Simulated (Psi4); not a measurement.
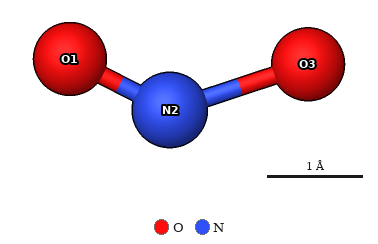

Fig. 1: The structure as given in the input (ball-and-stick view, seen on its broad side; atoms are numbered from 1 in the order of the input). Bond lengths as drawn: N–O 1.18 to 1.54 Å.

**Run report: NO₂, energy and gradient calculation**

- system: NO₂ (nitrogen dioxide), multiplicity 2, SMILES [O]N=O
- method: M06-L/cc-pVTZ, UKS (Psi4 1.11)

A bond length was changed on purpose from its optimised value.

Log:
```
gradient() will perform analytic gradient computation.

   => Loading Basis Set <=

    Name: CC-PVTZ
    Role: ORBITAL
    Keyword: BASIS

         ---------------------------------------------------------
                                   SCF
                              UKS Reference
                        1 Threads,   2098 MiB Core
         ---------------------------------------------------------

  ==> Geometry <==

    Molecular point group: c1
    Full point group: C1

    Geometry (in Angstrom), charge = 0, multiplicity = 2:

       Center              X                  Y                   Z               Mass
    ------------   -----------------  -----------------  -----------------  -----------------
         O            0.164766360473    -1.197380706520    -0.036072301447    15.994914619570
         N           -0.310463639527    -0.124300706520    -0.182582301447    14.003074004430
         O            0.107035360473     1.306202293480     0.195917698553    15.994914619570

  Running in c1 symmetry.

  Rotational constants: A =      6.62329  B =      0.33079  C =      0.31505 [cm^-1]
  Rotational constants: A = 198561.35713  B =   9916.75918  C =   9445.04486 [MHz]
  Nuclear repulsion =   57.796282801768882

  Charge       = 0
  Multiplicity = 2
  Electrons    = 23
  Nalpha       = 12
  Nbeta        = 11

  ==> Algorithm <==

  SCF Algorithm Type is PK.
  DIIS enabled.
  MOM disabled.
  Fractional occupation disabled.
  Guess Type is SAD.
  Energy threshold   = 1.00e-09
  Density threshold  = 1.00e-08
  Integral threshold = 1.00e-12

  ==> Primary Basis <==

  Basis Set: CC-PVTZ
    Blend: CC-PVTZ
    Number of shells: 30
    Number of basis functions: 90
    Number of Cartesian functions: 105
    Spherical Harmonics?: true
    Max angular momentum: 3

  ==> DFT Potential <==

   => LibXC <=

    Version 7.1.2

   => Composite Functional: M06-L <=

    M06-L Meta-GGA XC Functional

    Deriv               =              1
    GGA                 =           TRUE
    Meta                =           TRUE

    Exchange Hybrid     =          FALSE
    MP2 Hybrid          =          FALSE

   => Exchange Functionals <=

    1.0000   XC_MGGA_X_M06_L

   => Correlation Functionals <=

    1.0000   XC_MGGA_C_M06_L

   => LibXC Density Thresholds  <==

    XC_MGGA_C_M06_L:  1.00E-12
    XC_MGGA_X_M06_L:  1.00E-15

   => Molecular Quadrature <=

    Radial Scheme          =       TREUTLER
    Pruning Scheme         =           NONE
    Nuclear Scheme         =       TREUTLER

    Blocking Scheme        =         OCTREE
    BS radius alpha        =              1
    Pruning alpha          =              1
    Radial Points          =             99
    Spherical Points       =            590
    Total Points           =         165932
    Total Blocks           =           1280
    Max Points             =            256
    Max Functions          =             90
    Weights Tolerance      =       1.00E-15

  ==> Integral Setup <==

  Using in-core PK algorithm.
   Calculation information:
      Number of atoms:                   3
      Number of AO shells:              30
      Number of primitives:             78
      Number of atomic orbitals:       105
      Number of basis functions:        90

      Integral cutoff                 1.00e-12
      Number of threads:                 1

  Performing in-core PK
  Using 16773120 doubles for integral storage.
  We computed 107690 shell quartets total.
  Whereas there are 108345 unique shell quartets.

  ==> DiskJK: Disk-Based J/K Matrices <==

    J tasked:                  Yes
    K tasked:                   No
    wK tasked:                  No
    Memory [MiB]:              627
    Schwarz Cutoff:          1E-12

  Cached 100.0% of DFT collocation blocks in 0.924 [GiB].

  Minimum eigenvalue in the overlap matrix is 2.8245246183E-03.
  Reciprocal condition number of the overlap matrix is 6.9204463415E-04.
    Using symmetric orthogonalization.

  ==> Pre-Iterations <==

  SCF Guess: Superposition of Atomic Densities via on-the-fly atomic UHF (no occupation information).

   -------------------------
    Irrep   Nso     Nmo
   -------------------------
     A         90      90
   -------------------------
    Total      90      90
   -------------------------

  ==> Iterations <==

                        Total Energy        Delta E     RMS |[F,P]|

   @UKS iter SAD:  -204.46364721754554   -2.04464e+02   0.00000e+00
   @UKS iter   1:  -204.94519816997129   -4.81551e-01   6.15146e-03 DIIS/ADIIS
   @UKS iter   2:  -201.90078701785762    3.04441e+00   2.46116e-02 DIIS/ADIIS
   @UKS iter   3:  -205.00156661113954   -3.10078e+00   4.77350e-03 DIIS/ADIIS
   @UKS iter   4:  -204.99557484909417    5.99176e-03   4.80444e-03 DIIS/ADIIS
   @UKS iter   5:  -205.06804276258541   -7.24679e-02   6.22233e-04 DIIS/ADIIS
   @UKS iter   6:  -205.06803633707517    6.42551e-06   6.54955e-04 DIIS/ADIIS
   @UKS iter   7:  -205.06910637698377   -1.07004e-03   3.76465e-04 DIIS/ADIIS
   @UKS iter   8:  -205.06955175704928   -4.45380e-04   1.40574e-04 DIIS/ADIIS
   @UKS iter   9:  -205.06962192178693   -7.01647e-05   2.88541e-05 DIIS
   @UKS iter  10:  -205.06962526622704   -3.34444e-06   3.23913e-06 DIIS
   @UKS iter  11:  -205.06962534741928   -8.11922e-08   1.71387e-06 DIIS
   @UKS iter  12:  -205.06962536412306   -1.67038e-08   8.52961e-07 DIIS
   @UKS iter  13:  -205.06962536955479   -5.43173e-09   1.79179e-07 DIIS
   @UKS iter  14:  -205.06962536993893   -3.84148e-10   9.57678e-08 DIIS
   @UKS iter  15:  -205.06962536999228   -5.33475e-11   2.36481e-08 DIIS
   @UKS iter  16:  -205.06962536999310   -8.24230e-13   1.51067e-08 DIIS
   @UKS iter  17:  -205.06962536999396   -8.52651e-13   1.80812e-09 DIIS
  Energy and wave function converged.

  ==> Post-Iterations <==

   Electrons on quadrature grid:
      Nalpha   =   12.0000000342 ; deviation = 3.416e-08
      Nbeta    =   11.0000000308 ; deviation = 3.076e-08
      Ntotal   =   23.0000000649 ; deviation = 6.492e-08

   @Spin Contamination Metric:   1.306597840E-02
   @S^2 Expected:                7.500000000E-01
   @S^2 Observed:                7.630659784E-01
   @S   Expected:                5.000000000E-01
   @S   Observed:                5.000000000E-01

    Orbital Energies [Eh]
    ---------------------

    Alpha Occupied:

       1A    -19.128334     2A    -19.066661     3A    -14.411544
       4A     -1.225845     5A     -0.985026     6A     -0.682589
       7A     -0.527795     8A     -0.502681     9A     -0.501740
      10A     -0.326555    11A     -0.324219    12A     -0.278542

    Alpha Virtual:

      13A     -0.166443    14A     -0.047934    15A      0.245972
      16A      0.418829    17A      0.428691    18A      0.439920
      19A      0.456679    20A      0.529777    21A      0.560560
      22A      0.583031    23A      0.622569    24A      0.645590
      25A      0.658208    26A      0.902705    27A      0.912083
      28A      1.026003    29A      1.159824    30A      1.210569
      31A      1.324557    32A      1.393939    33A      1.420904
      34A      1.469141    35A      1.484450    36A      1.615004
      37A      1.806008    38A      1.942957    39A      2.040949
      40A      2.077554    41A      2.168836    42A      2.254695
      43A      2.857705    44A      2.903741    45A      3.168077
      46A      3.583387    47A      3.595148    48A      3.612116
      49A      3.652362    50A      3.722905    51A      3.810208
      52A      3.832407    53A      3.939114    54A      3.975682
      55A      4.088025    56A      4.127219    57A      4.263042
      58A      4.427571    59A      4.430262    60A      4.558819
      61A      4.712243    62A      4.761048    63A      4.976543
      64A      5.148695    65A      5.151507    66A      5.197669
      67A      5.200157    68A      5.234519    69A      5.274233
      70A      5.390676    71A      5.480581    72A      5.600748
      73A      5.783679    74A      6.023917    75A      6.205578
      76A      6.219861    77A      6.251671    78A      6.252981
      79A      6.276552    80A      6.374109    81A      6.423648
      82A      6.614249    83A      6.644530    84A      6.886358
      85A      6.982233    86A      7.085266    87A      7.257334
      88A      7.720035    89A      8.501562    90A     12.829813

    Beta Occupied:

       1A    -19.123915     2A    -19.048879     3A    -14.405951
       4A     -1.216869     5A     -0.929404     6A     -0.661846
       7A     -0.501530     8A     -0.499865     9A     -0.479070
      10A     -0.299750    11A     -0.288568

    Beta Virtual:

      12A     -0.197833    13A     -0.154138    14A     -0.016367
      15A      0.255231    16A      0.428055    17A      0.429780
      18A      0.449688    19A      0.458304    20A      0.536957
      21A      0.575955    22A      0.585812    23A      0.648955
      24A      0.651958    25A      0.665535    26A      0.913805
      27A      0.927550    28A      1.033902    29A      1.182884
      30A      1.221500    31A      1.344551    32A      1.416733
      33A      1.430345    34A      1.481593    35A      1.516681
      36A      1.634113    37A      1.815585    38A      1.978578
      39A      2.058705    40A      2.091829    41A      2.183432
      42A      2.278558    43A      2.873897    44A      2.953954
      45A      3.180388    46A      3.590052    47A      3.620128
      48A      3.642319    49A      3.663439    50A      3.767120
      51A      3.842372    52A      3.870000    53A      3.949695
      54A      3.995332    55A      4.105019    56A      4.155747
      57A      4.286813    58A      4.458778    59A      4.469193
      60A      4.590553    61A      4.750418    62A      4.791728
      63A      5.000662    64A      5.166488    65A      5.168979
      66A      5.246067    67A      5.246396    68A      5.284740
      69A      5.311474    70A      5.409207    71A      5.502413
      72A      5.654357    73A      5.815640    74A      6.058632
      75A      6.238403    76A      6.256162    77A      6.275956
      78A      6.291092    79A      6.316109    80A      6.444379
      81A      6.445064    82A      6.646485    83A      6.660291
      84A      6.934927    85A      6.995227    86A      7.109273
      87A      7.286314    88A      7.749511    89A      8.525744
      90A     12.845262

    Final Occupation by Irrep:
              A
    DOCC [    11 ]
    SOCC [     1 ]
    NA   [    12 ]
    NB   [    11 ]

  @UKS Final Energy:  -205.06962536999396

   => Energetics <=

    Nuclear Repulsion Energy =             57.7962828017688821
    One-Electron Energy =                -394.9208485209715036
    Two-Electron Energy =                 155.8082782183531663
    DFT Exchange-Correlation Energy =     -23.7533378691444987
    Empirical Dispersion Energy =           0.0000000000000000
    VV10 Nonlocal Energy =                  0.0000000000000000
    Total Energy =                       -205.0696253699939575

  UHF NO Occupations:
  HONO-2 :   10  A 1.9974011
  HONO-1 :   11  A 1.9967871
  HONO-0 :   12  A 1.0000000
  LUNO+0 :   13  A 0.0032129
  LUNO+1 :   14  A 0.0025989
  LUNO+2 :   15  A 0.0003944
  LUNO+3 :   16  A 0.0001435

Computation Completed

Properties will be evaluated at   0.000000,   0.000000,   0.000000 [a0]

Properties computed using the SCF density matrix

 Multipole Moments:

 ------------------------------------------------------------------------------------
     Multipole            Electronic (a.u.)      Nuclear  (a.u.)        Total (a.u.)
 ------------------------------------------------------------------------------------

 L = 1.  Multiply by 2.5417464519 to convert [e a0] to [Debye]
 Dipole X            :         -0.0262981            0.0022077           -0.0240904
 Dipole Y            :         -0.4904022            0.0008839           -0.4895183
 Dipole Z            :         -0.0659737            0.0012984           -0.0646753
 Magnitude           :                                                    0.4943596

 ------------------------------------------------------------------------------------

	total time  =         26 seconds =       0.43 minutes

         ------------------------------------------------------------
                                   SCF GRAD
         ------------------------------------------------------------

  ==> Geometry <==

    Molecular point group: c1
    Full point group: C1

    Geometry (in Angstrom), charge = 0, multiplicity = 2:

       Center              X                  Y                   Z               Mass
    ------------   -----------------  -----------------  -----------------  -----------------
         O            0.164766360473    -1.197380706520    -0.036072301447    15.994914619570
         N           -0.310463639527    -0.124300706520    -0.182582301447    14.003074004430
         O            0.107035360473     1.306202293480     0.195917698553    15.994914619570

  Nuclear repulsion =   57.796282801768882

  ==> Basis Set <==

  Basis Set: CC-PVTZ
    Blend: CC-PVTZ
    Number of shells: 30
    Number of basis functions: 90
    Number of Cartesian functions: 105
    Spherical Harmonics?: true
    Max angular momentum: 3

  ==> DirectJKGrad: Integral-Direct SCF Gradients <==

    Gradient:                    1
    J tasked:                  Yes
    K tasked:                   No
    wK tasked:                  No
    Integrals threads:           1
    Schwarz Cutoff:          1E-12

  ==> DFT Potential <==

   => LibXC <=

    Version 7.1.2

   => Composite Functional: M06-L <=

    M06-L Meta-GGA XC Functional

    Deriv               =              1
    GGA                 =           TRUE
    Meta                =           TRUE

    Exchange Hybrid     =          FALSE
    MP2 Hybrid          =          FALSE

   => Exchange Functionals <=

    1.0000   XC_MGGA_X_M06_L

   => Correlation Functionals <=

    1.0000   XC_MGGA_C_M06_L

   => LibXC Density Thresholds  <==

    XC_MGGA_C_M06_L:  1.00E-12
    XC_MGGA_X_M06_L:  1.00E-15

   => Molecular Quadrature <=

    Radial Scheme          =       TREUTLER
    Pruning Scheme         =           NONE
    Nuclear Scheme         =       TREUTLER

    Blocking Scheme        =         OCTREE
    BS radius alpha        =              1
    Pruning alpha          =              1
    Radial Points          =             99
    Spherical Points       =            590
    Total Points           =         165932
    Total Blocks           =           1280
    Max Points             =            256
    Max Functions          =             90
    Weights Tolerance      =       1.00E-15

  -Total Gradient:
     Atom            X                  Y                   Z
    ------   -----------------  -----------------  -----------------
       1        0.011736604234    -0.064575244288    -0.000389047081
       2       -0.026845263924    -0.030512635377    -0.017867852968
       3        0.015103792172     0.095084959708     0.018253935268

	total time  =          5 seconds =       0.08 minutes
```

Standard output:
```
energy: -5580.228738 eV
forces / eV A^-1
[[-0.60352  3.32059  0.02001]
 [ 1.38044  1.56902  0.9188 ]
 [-0.77667 -4.88947 -0.93866]]
```

The run was set up as follows.

The input (no2_ase.py):
```python
import numpy as np
from ase.calculators.psi4 import Psi4
from ase.io import read

atoms = read('no2.xyz')
calc = Psi4(atoms=atoms, method='m06-l', basis='cc-pVTZ', memory='2200MB', num_threads=1, charge=0, multiplicity=2, label='psi4-calc', reference='uks')
calc.psi4.set_options({'puream': True, 'e_convergence': 1e-09, 'd_convergence': 1e-08, 'scf_type': 'pk', 'dft_radial_points': 99, 'dft_spherical_points': 590, 'maxiter': 100})
atoms.calc = calc

forces = atoms.get_forces()
print(f'energy: {atoms.get_potential_energy():.6f} eV')
print('forces / eV A^-1')
print(np.round(forces, 5))
```

File no2.xyz:
```
3
NO2
O      0.113421    -1.412283    -0.086720
N     -0.361809    -0.339203    -0.233230
O      0.055690     1.091300     0.145270
```

Launch command:
```bash
python no2_ase.py
```

Key numbers:

| quantity | value |
| --- | --- |
| outcome | converged |
| total energy | −205.069625 hartree |
| basis functions | 90 |
| largest force | 5.039 eV/Å |
| ⟨S²⟩ | 0.763 |
| dipole moment | 1.26 D |
| hardware | 1 thread of AMD EPYC (Zen 5), 32 GiB of memory available, shared host |
| wall time | 33 s |
| peak memory | 1.3 GiB |
